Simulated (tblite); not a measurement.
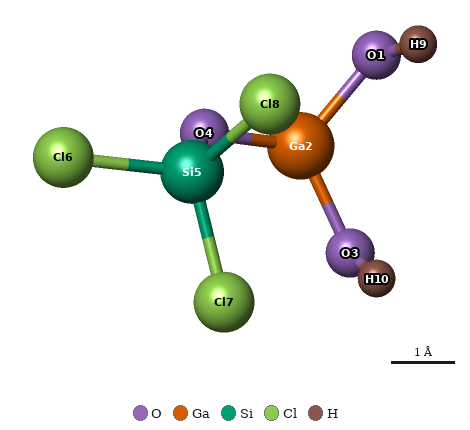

Figure 1. The structure as given in the input (ball-and-stick view, seen at a tilt; atoms are numbered from 1 in the order of the input). Sticks mark near contacts.

Geometry relaxation, with input and output: GaSiH2Cl3O3

GaSiH2Cl3O3, computed with GFN2-xTB geometry optimisation, gas phase (tblite 0.8.0).

Input file:
```
{"job": {"kind": "relax", "xc": "GFN2-xTB", "basis": "xTB"}, "charge": 0, "multiplicity": 1}
O     -0.832238    -1.214682    -2.863898
Ga    -0.707330    -1.388253    -0.993335
O      0.793778    -2.336156    -0.368614
O     -1.212984     0.097953     0.022425
Si    -0.100808     1.309284     0.679139
Cl    -1.186656     2.583432     2.021426
Cl     1.451175     0.309252     1.760540
Cl     0.720466     2.463146    -0.892080
H     -0.164050    -0.783554    -3.427441
H      1.687696    -2.005876    -0.347534
```

The first line tells a small driver script what to run in tblite; the rest is the geometry in Å.

Hardware: 1 CPU thread, shared host.

Launch command:
```bash
OMP_NUM_THREADS=1 python <driver script> task.json out
```

Log:
```
step      E/eV     max force
  0    -816.62307    2.656
  1    -816.96318    2.137
  2    -817.37487    5.980
  3    -817.65464    1.248
  4    -817.74112    1.100
  5    -817.80608    0.821
  6    -817.84914    0.610
  7    -817.88121    0.399
  8    -817.89331    0.396
  9    -817.91120    0.356
 10    -817.92443    0.337
 11    -817.94113    0.362
 12    -817.95741    0.388
 13    -817.97304    0.349
 14    -817.98574    0.330
 15    -817.99826    0.350
 16    -818.01037    0.330
 17    -818.02112    0.432
 18    -818.03386    0.407
 19    -818.05028    0.411
 20    -818.06728    1.096
 21    -818.09853    0.918
 22    -818.12401    1.361
 23    -818.13998    1.225
 24    -818.17712    0.761
 25    -818.18829    0.418
 26    -818.20545    0.436
 27    -818.21032    1.944
 28    -818.27121    0.415
 29    -818.30396    0.482
 30    -818.37525    0.926
 31    -818.41338    0.561
 32    -818.43344    0.436
 33    -818.46847    0.514
 34    -818.51914    0.719
 35    -818.55438    0.459
 36    -818.57234    0.271
 37    -818.58635    0.330
 38    -818.60188    0.475
 39    -818.62483    0.445
 40    -818.64101    0.356
 41    -818.65092    0.195
 42    -818.65803    0.197
 43    -818.66478    0.271
 44    -818.67125    0.225
 45    -818.67712    0.237
 46    -818.68466    0.274
 47    -818.69452    0.358
 48    -818.70502    0.390
 49    -818.71331    0.246
 50    -818.71821    0.156
 51    -818.72115    0.162
 52    -818.72515    0.293
 53    -818.72967    0.302
 54    -818.73387    0.172
 55    -818.73635    0.169
 56    -818.73921    0.171
 57    -818.74337    0.203
 58    -818.74901    0.213
 59    -818.75416    0.165
 60    -818.75760    0.131
 61    -818.76033    0.176
 62    -818.76432    0.226
 63    -818.77045    0.240
 64    -818.77086    0.787
 65    -818.78097    0.155
 66    -818.78455    0.118
 67    -818.78939    0.259
 68    -818.79174    0.210
 69    -818.79756    0.336
 70    -818.80137    0.204
 71    -818.80423    0.265
 72    -818.80651    0.130
 73    -818.80842    0.106
 74    -818.81018    0.163
 75    -818.81194    0.194
 76    -818.81435    0.175
 77    -818.81663    0.210
 78    -818.81788    0.231
 79    -818.81952    0.110
 80    -818.82109    0.118
 81    -818.82320    0.109
 82    -818.82511    0.121
 83    -818.82695    0.135
 84    -818.82862    0.128
 85    -818.83064    0.125
 86    -818.83170    0.090
 87    -818.83251    0.107
 88    -818.83317    0.091
 89    -818.83367    0.047
 90    -818.83398    0.044
 91    -818.83417    0.045
 92    -818.83436    0.060
 93    -818.83468    0.052
 94    -818.83524    0.061
 95    -818.83608    0.081
 96    -818.83694    0.069
 97    -818.83750    0.085
 98    -818.83785    0.052
 99    -818.83813    0.040
100    -818.83835    0.035
101    -818.83848    0.038
102    -818.83860    0.047
103    -818.83880    0.046
104    -818.83918    0.066
105    -818.83980    0.074
106    -818.84039    0.070
107    -818.84070    0.038
108    -818.84081    0.041
109    -818.84085    0.043
110    -818.84091    0.039
111    -818.84101    0.037
112    -818.84116    0.034
113    -818.84133    0.031
114    -818.84150    0.022
115    -818.84163    0.018
116    -818.84169    0.014
117    -818.84173    0.026
118    -818.84177    0.017
119    -818.84181    0.011
120    -818.84183    0.018
121    -818.84185    0.022
122    -818.84188    0.024
123    -818.84193    0.022
124    -818.84199    0.017
125    -818.84205    0.020
126    -818.84212    0.020
127    -818.84219    0.022
128    -818.84227    0.020
129    -818.84232    0.015
130    -818.84234    0.009
131    -818.84235    0.007
```

Trajectory as extended XYZ (Å, eV, eV/Å), 21 of the 28 frames kept, from step=0 to step=131:
```
10
Properties=species:S:1:pos:R:3:forces:R:3 step=0 energy=-816.62307
O    -0.8322   -1.2147   -2.8639    0.0720  -0.0480   0.7840
Ga   -0.7073   -1.3883   -0.9933    1.8120   0.8040  -0.7080
O     0.7938   -2.3362   -0.3686   -1.4310   0.1120  -0.3250
O    -1.2130    0.0980    0.0224    2.0420   1.4960   0.8050
Si   -0.1008    1.3093    0.6791   -1.0690  -0.9370  -0.2240
Cl   -1.1867    2.5834    2.0214    0.8400  -1.1880  -1.2090
Cl    1.4512    0.3093    1.7605   -1.2250   0.7460  -0.9220
Cl    0.7205    2.4631   -0.8921   -0.6210  -0.9530   1.1030
H    -0.1640   -0.7836   -3.4274   -0.4080  -0.3000   0.7380
H     1.6877   -2.0059   -0.3475   -0.0130   0.2680  -0.0410
10
Properties=species:S:1:pos:R:3:forces:R:3 step=5 energy=-817.80608
O    -0.8381   -1.2260   -2.7628   -0.1020   0.0160   0.1170
Ga   -0.5041   -1.2455   -1.0510    0.2670   0.7480   0.2080
O     0.7087   -2.3070   -0.4042   -0.1110  -0.1050  -0.0490
O    -1.0646    0.1387    0.0347    0.1020  -0.2360  -0.2290
Si   -0.1337    1.2845    0.6878   -0.1550  -0.3850  -0.3240
Cl   -1.1220    2.4647    1.9062   -0.5070   0.2070   0.3060
Cl    1.3346    0.3758    1.6664    0.4230  -0.3150   0.2000
Cl    0.6588    2.3606   -0.7896    0.1650   0.1070  -0.4320
H    -0.2046   -0.8088   -3.3505   -0.1100  -0.0010   0.0590
H     1.6140   -2.0026   -0.3464    0.0270  -0.0380   0.1430
10
Properties=species:S:1:pos:R:3:forces:R:3 step=15 energy=-817.99826
O    -0.8833   -1.1287   -2.6790    0.0670   0.1690   0.1140
Ga   -0.3027   -1.0153   -1.0450   -0.0270  -0.1420  -0.0500
O     0.7305   -2.2870   -0.4635    0.0240   0.2000  -0.1350
O    -1.0634    0.1800    0.0520    0.0150  -0.2510  -0.0520
Si   -0.1041    1.2959    0.6922   -0.3320  -0.1050  -0.0270
Cl   -1.2845    2.3625    1.8699    0.0600   0.1220   0.0620
Cl    1.3787    0.3159    1.6162    0.1500   0.0010   0.0860
Cl    0.6810    2.2400   -0.8977    0.1550   0.0590  -0.1340
H    -0.3266   -0.8102   -3.3907   -0.0750  -0.0120  -0.0190
H     1.6235   -2.1185   -0.1639   -0.0360  -0.0410   0.1570
10
Properties=species:S:1:pos:R:3:forces:R:3 step=20 energy=-818.06728
O    -0.8932   -0.9620   -2.6196   -0.0920   0.1420  -0.4740
Ga   -0.2280   -0.9733   -1.0542    0.0810   0.2290   0.0120
O     0.8298   -2.1999   -0.5544    0.9590  -0.3750   0.3740
O    -1.0777    0.1060    0.0741   -0.1200   0.0460   0.1850
Si   -0.1616    1.2700    0.6730    0.2760  -0.1130  -0.0830
Cl   -1.3249    2.3495    1.8570    0.1300   0.0560  -0.0780
Cl    1.4039    0.3360    1.5819   -0.1980   0.1480   0.0010
Cl    0.7350    2.1359   -0.9554   -0.2180  -0.2040   0.1820
H    -0.4362   -0.8133   -3.4522   -0.0450  -0.0900   0.2630
H     1.6019   -2.2142    0.0405   -0.7740   0.1600  -0.3810
10
Properties=species:S:1:pos:R:3:forces:R:3 step=25 energy=-818.18829
O    -0.9237   -0.7891   -2.5936    0.0300   0.1180   0.0520
Ga   -0.1023   -0.9134   -1.0931   -0.0940   0.0930   0.0980
O     0.9914   -2.1656   -0.6375    0.1240   0.0310  -0.1080
O    -1.1026    0.0070    0.1175    0.1300   0.0460   0.0920
Si   -0.2074    1.2100    0.6520    0.1640  -0.0500   0.1350
Cl   -1.3030    2.3631    1.8234    0.0030   0.0930  -0.0820
Cl    1.3983    0.3872    1.5726   -0.0300  -0.0820   0.1760
Cl    0.7439    2.0134   -0.9808   -0.2790  -0.2870  -0.1190
H    -0.5237   -0.8377   -3.4567    0.1010  -0.0980  -0.1570
H     1.4781   -2.2402    0.1868   -0.1490   0.1360  -0.0880
10
Properties=species:S:1:pos:R:3:forces:R:3 step=35 energy=-818.55438
O    -0.8326   -0.5290   -2.6777   -0.2650  -0.0220  -0.3740
Ga   -0.0402   -0.7161   -1.1885    0.1220   0.0460   0.3050
O     1.1395   -1.8939   -0.7486    0.1390  -0.2130   0.1390
O    -1.0408   -0.2128    0.3705   -0.1950   0.0320  -0.1150
Si   -0.2091    1.0459    0.8100   -0.1340  -0.0600   0.1670
Cl   -1.2192    2.5161    1.6631    0.0250   0.0150  -0.1590
Cl    1.4013    0.4218    1.7933    0.2580   0.1090   0.2390
Cl    0.5978    1.5606   -1.1132    0.1560   0.1380   0.2450
H    -0.6045   -0.9794   -3.4840   -0.0650  -0.1850  -0.0940
H     1.2569   -2.1786    0.1657   -0.0410   0.1400  -0.3550
10
Properties=species:S:1:pos:R:3:forces:R:3 step=40 energy=-818.64101
O    -0.8645   -0.5305   -2.7609    0.0970   0.0150   0.3050
Ga   -0.0300   -0.6605   -1.2328   -0.2120   0.0950  -0.2200
O     1.1553   -1.8502   -0.8102   -0.0300   0.0380  -0.3530
O    -1.0788   -0.2654    0.4119    0.1460   0.0840  -0.0430
Si   -0.2393    0.9586    0.9112    0.1300   0.0170   0.0520
Cl   -1.1535    2.5745    1.5747   -0.1420   0.0470   0.0170
Cl    1.4311    0.5022    1.9117   -0.1120  -0.0320   0.1020
Cl    0.6315    1.5242   -1.0142    0.0900   0.0310   0.0230
H    -0.6155   -1.0815   -3.4959   -0.0490  -0.1820  -0.1080
H     1.2126   -2.1369    0.0952    0.0810  -0.1140   0.2250
10
Properties=species:S:1:pos:R:3:forces:R:3 step=45 energy=-818.67712
O    -0.8605   -0.5776   -2.7672   -0.0300   0.0190  -0.1730
Ga   -0.0537   -0.6140   -1.2435    0.0680  -0.0840  -0.0040
O     1.1098   -1.8434   -0.8547    0.0390  -0.0500   0.0340
O    -1.0525   -0.2109    0.3962    0.0560  -0.0280   0.0840
Si   -0.2023    0.9768    0.9610   -0.0120   0.1380  -0.1220
Cl   -1.2156    2.5709    1.5540    0.0380  -0.0680   0.0340
Cl    1.4358    0.4875    1.9880   -0.1730   0.0350   0.0590
Cl    0.6797    1.5491   -0.9837    0.0840  -0.0390   0.0330
H    -0.6415   -1.1522   -3.5027   -0.0630   0.0120   0.2280
H     1.2498   -2.1514    0.0433   -0.0080   0.0640  -0.1730
10
Properties=species:S:1:pos:R:3:forces:R:3 step=55 energy=-818.73635
O    -0.9002   -0.5456   -2.7988    0.0940  -0.0180   0.0180
Ga   -0.0307   -0.5651   -1.2946    0.0180  -0.0630  -0.0130
O     1.0970   -1.8578   -1.0090    0.0160   0.0050   0.0160
O    -0.9650   -0.2204    0.3871   -0.0510   0.0250  -0.0020
Si   -0.1924    1.0043    0.9770    0.0370   0.0350  -0.0720
Cl   -1.2534    2.5812    1.5171   -0.0190   0.0220  -0.0740
Cl    1.2923    0.5565    2.2166    0.0290   0.0060   0.0180
Cl    0.8516    1.5256   -0.9315   -0.0770  -0.0650   0.1350
H    -0.7412   -1.3078   -3.3589   -0.0950   0.0800   0.0390
H     1.2909   -2.1363   -0.1143    0.0480  -0.0250  -0.0670
10
Properties=species:S:1:pos:R:3:forces:R:3 step=60 energy=-818.75760
O    -0.8787   -0.4915   -2.7833    0.0500  -0.0570   0.0290
Ga   -0.0207   -0.5892   -1.2824    0.0520   0.0200   0.0870
O     1.1220   -1.8666   -1.0378    0.0190  -0.0800  -0.0430
O    -0.9813   -0.1969    0.3588    0.0400  -0.0710   0.1020
Si   -0.1892    1.0152    0.9583   -0.0490  -0.0250   0.0500
Cl   -1.2942    2.5782    1.4490   -0.0200   0.0750  -0.0630
Cl    1.2401    0.6137    2.2856   -0.0520  -0.0380  -0.0470
Cl    0.9171    1.4680   -0.8740    0.0480   0.0880  -0.0420
H    -0.8633   -1.2982   -3.2988   -0.0780   0.0590  -0.0510
H     1.3974   -2.1981   -0.1848   -0.0100   0.0290  -0.0230
10
Properties=species:S:1:pos:R:3:forces:R:3 step=70 energy=-818.80137
O    -0.8103   -0.4024   -2.7070    0.0420   0.1530   0.0930
Ga    0.1019   -0.6228   -1.2582    0.0520  -0.0450   0.1120
O     1.2021   -1.9583   -1.1335   -0.0720   0.0420  -0.0240
O    -0.9276   -0.2711    0.3980    0.0460  -0.0350  -0.0330
Si   -0.2560    1.0192    0.9687    0.1600  -0.1180  -0.0450
Cl   -1.3671    2.6354    1.1937   -0.0190  -0.0060  -0.0310
Cl    1.0800    0.6927    2.4103   -0.0810   0.0460  -0.0250
Cl    1.0346    1.3965   -0.8067   -0.0220   0.0400   0.0160
H    -1.1878   -1.1564   -3.1494   -0.0880  -0.1050  -0.1020
H     1.5793   -2.2982   -0.3252   -0.0190   0.0280   0.0370
10
Properties=species:S:1:pos:R:3:forces:R:3 step=75 energy=-818.81194
O    -0.8013   -0.3550   -2.6602    0.0420   0.0140   0.0550
Ga    0.1565   -0.6529   -1.2521   -0.0440   0.0090   0.0210
O     1.2240   -2.0095   -1.1671    0.0380  -0.0100   0.0420
O    -0.8718   -0.3197    0.3885   -0.0030   0.0090   0.0340
Si   -0.2556    1.0097    0.9347   -0.0540   0.0440   0.0100
Cl   -1.3902    2.6342    1.0723    0.0520  -0.1760  -0.0610
Cl    0.9719    0.7477    2.4744    0.0270   0.0300   0.0270
Cl    1.0774    1.3748   -0.7783    0.0640   0.0150  -0.0270
H    -1.3226   -1.0587   -3.0408   -0.0420  -0.0020  -0.0620
H     1.6605   -2.3361   -0.3807   -0.0780   0.0650  -0.0380
10
Properties=species:S:1:pos:R:3:forces:R:3 step=80 energy=-818.82109
O    -0.7957   -0.3464   -2.6509   -0.0140   0.0350   0.0250
Ga    0.1540   -0.6557   -1.2434   -0.0090  -0.0340  -0.0340
O     1.2301   -2.0037   -1.1731    0.0070   0.0040  -0.0490
O    -0.8450   -0.3522    0.4113    0.0000  -0.0090   0.0180
Si   -0.2434    0.9904    0.9402    0.0700  -0.0350   0.0010
Cl   -1.3892    2.5956    0.9881   -0.1100   0.0410   0.0020
Cl    0.9517    0.7804    2.5130    0.0190   0.0180  -0.0160
Cl    1.0968    1.3628   -0.7731    0.0500  -0.0420   0.0060
H    -1.3713   -1.0058   -3.0343    0.0040   0.0130  -0.0120
H     1.6609   -2.3308   -0.3871   -0.0170   0.0080   0.0580
10
Properties=species:S:1:pos:R:3:forces:R:3 step=90 energy=-818.83398
O    -0.8151   -0.2838   -2.5998    0.0320   0.0300   0.0010
Ga    0.1823   -0.6950   -1.2544   -0.0170   0.0120   0.0100
O     1.2838   -2.0239   -1.1875   -0.0050  -0.0250  -0.0060
O    -0.7678   -0.4165    0.4293   -0.0110  -0.0110   0.0260
Si   -0.2248    0.9681    0.9149    0.0230  -0.0140   0.0020
Cl   -1.4632    2.5064    0.8444   -0.0240   0.0020   0.0050
Cl    0.9213    0.8688    2.5338   -0.0020   0.0260  -0.0160
Cl    1.1762    1.2995   -0.7508   -0.0010   0.0140  -0.0090
H    -1.4755   -0.8549   -2.9866    0.0110  -0.0130   0.0050
H     1.6320   -2.3343   -0.3527   -0.0060  -0.0220  -0.0190
10
Properties=species:S:1:pos:R:3:forces:R:3 step=95 energy=-818.83608
O    -0.8043   -0.2676   -2.5976   -0.0410  -0.0420  -0.0010
Ga    0.1809   -0.6918   -1.2453    0.0380  -0.0320  -0.0190
O     1.2652   -2.0376   -1.1999   -0.0330   0.0180  -0.0600
O    -0.7565   -0.4248    0.4438    0.0100   0.0260   0.0040
Si   -0.2227    0.9700    0.9128   -0.0560   0.0340   0.0040
Cl   -1.4943    2.4857    0.8319    0.0380  -0.0430  -0.0130
Cl    0.9196    0.9108    2.5325    0.0240   0.0130   0.0330
Cl    1.1963    1.2927   -0.7389   -0.0460   0.0100  -0.0040
H    -1.4695   -0.8463   -2.9697    0.0600   0.0500   0.0190
H     1.6343   -2.3567   -0.3790    0.0060  -0.0330   0.0370
10
Properties=species:S:1:pos:R:3:forces:R:3 step=100 energy=-818.83835
O    -0.7908   -0.2438   -2.5750    0.0000   0.0080   0.0260
Ga    0.1984   -0.7010   -1.2374   -0.0110   0.0080  -0.0110
O     1.2516   -2.0692   -1.2184    0.0260  -0.0040   0.0170
O    -0.7283   -0.4428    0.4639    0.0090   0.0020   0.0060
Si   -0.2263    0.9688    0.9161    0.0140  -0.0150   0.0020
Cl   -1.5243    2.4527    0.7808   -0.0040   0.0130   0.0120
Cl    0.9164    0.9608    2.5392   -0.0160   0.0170   0.0000
Cl    1.1957    1.2896   -0.7345    0.0040   0.0080  -0.0040
H    -1.4757   -0.7965   -2.9446   -0.0100  -0.0140  -0.0300
H     1.6323   -2.3840   -0.3993   -0.0120  -0.0240  -0.0190
10
Properties=species:S:1:pos:R:3:forces:R:3 step=110 energy=-818.84091
O    -0.7962   -0.2365   -2.5526   -0.0020   0.0320   0.0210
Ga    0.2023   -0.7060   -1.2269   -0.0120   0.0040  -0.0110
O     1.2578   -2.0733   -1.2415    0.0030  -0.0050   0.0150
O    -0.6970   -0.4495    0.4899    0.0070  -0.0050   0.0060
Si   -0.2202    0.9769    0.9241   -0.0040  -0.0020  -0.0050
Cl   -1.5474    2.4362    0.7870    0.0010   0.0010  -0.0120
Cl    0.9131    1.0297    2.5524    0.0040  -0.0080  -0.0050
Cl    1.1898    1.2936   -0.7364    0.0030   0.0090   0.0060
H    -1.4504   -0.7881   -2.9752    0.0000  -0.0240  -0.0100
H     1.5974   -2.4485   -0.4302   -0.0010  -0.0020  -0.0050
10
Properties=species:S:1:pos:R:3:forces:R:3 step=115 energy=-818.84163
O    -0.8102   -0.2273   -2.5435    0.0000   0.0090   0.0140
Ga    0.1987   -0.6991   -1.2250    0.0090  -0.0040   0.0010
O     1.2538   -2.0685   -1.2380   -0.0140   0.0080  -0.0090
O    -0.6903   -0.4515    0.4971    0.0050   0.0090   0.0070
Si   -0.2179    0.9778    0.9275    0.0040   0.0030   0.0040
Cl   -1.5523    2.4310    0.7960    0.0040  -0.0070  -0.0010
Cl    0.9367    1.0330    2.5416   -0.0150  -0.0050  -0.0040
Cl    1.1791    1.3072   -0.7391    0.0020  -0.0110  -0.0090
H    -1.4161   -0.8060   -3.0009    0.0000  -0.0080  -0.0070
H     1.5674   -2.4621   -0.4251    0.0050   0.0060   0.0040
10
Properties=species:S:1:pos:R:3:forces:R:3 step=120 energy=-818.84183
O    -0.8149   -0.2226   -2.5380   -0.0150  -0.0090   0.0020
Ga    0.2012   -0.6969   -1.2256   -0.0020  -0.0020  -0.0010
O     1.2483   -2.0712   -1.2445    0.0040  -0.0050   0.0000
O    -0.6793   -0.4535    0.5001   -0.0070   0.0020   0.0050
Si   -0.2147    0.9789    0.9277   -0.0020   0.0000   0.0000
Cl   -1.5551    2.4255    0.7874    0.0060  -0.0010  -0.0030
Cl    0.9278    1.0363    2.5494   -0.0010   0.0020  -0.0040
Cl    1.1846    1.3066   -0.7397    0.0020  -0.0030   0.0060
H    -1.4166   -0.8073   -2.9945    0.0120   0.0090   0.0000
H     1.5676   -2.4613   -0.4318    0.0030   0.0060  -0.0060
10
Properties=species:S:1:pos:R:3:forces:R:3 step=130 energy=-818.84234
O    -0.8378   -0.2131   -2.5086   -0.0040  -0.0040  -0.0040
Ga    0.1951   -0.7022   -1.2150    0.0000  -0.0030   0.0010
O     1.2391   -2.0782   -1.2628    0.0000  -0.0040   0.0000
O    -0.6739   -0.4583    0.5162    0.0000  -0.0010  -0.0010
Si   -0.2160    0.9801    0.9310   -0.0030  -0.0010   0.0060
Cl   -1.5526    2.4260    0.7572    0.0010  -0.0010   0.0020
Cl    0.9114    1.0568    2.5622   -0.0010   0.0020  -0.0010
Cl    1.1976    1.2906   -0.7259    0.0070   0.0060  -0.0030
H    -1.4034   -0.8028   -3.0025    0.0020   0.0040   0.0000
H     1.5895   -2.4643   -0.4613    0.0000   0.0020   0.0010
10
Properties=species:S:1:pos:R:3:forces:R:3 step=131 energy=-818.84235
O    -0.8372   -0.2128   -2.5085    0.0020   0.0030   0.0020
Ga    0.1958   -0.7025   -1.2153    0.0030  -0.0040   0.0000
O     1.2394   -2.0790   -1.2630   -0.0010  -0.0020   0.0030
O    -0.6733   -0.4590    0.5160    0.0000   0.0000   0.0000
Si   -0.2165    0.9797    0.9309    0.0000   0.0000   0.0020
Cl   -1.5533    2.4252    0.7556    0.0010  -0.0010   0.0010
Cl    0.9102    1.0579    2.5624   -0.0010   0.0010   0.0000
Cl    1.1993    1.2900   -0.7256    0.0020   0.0030  -0.0010
H    -1.4057   -0.8009   -3.0006   -0.0030  -0.0030  -0.0050
H     1.5904   -2.4642   -0.4613   -0.0010   0.0030  -0.0020
```

Summary:

- outcome: converged
- total energy: −818.8423 eV
- wall time: 3 s
- peak memory: 0.17 GiB

Hardware used: one thread of AMD EPYC 9R45. The machine was shared with other jobs.
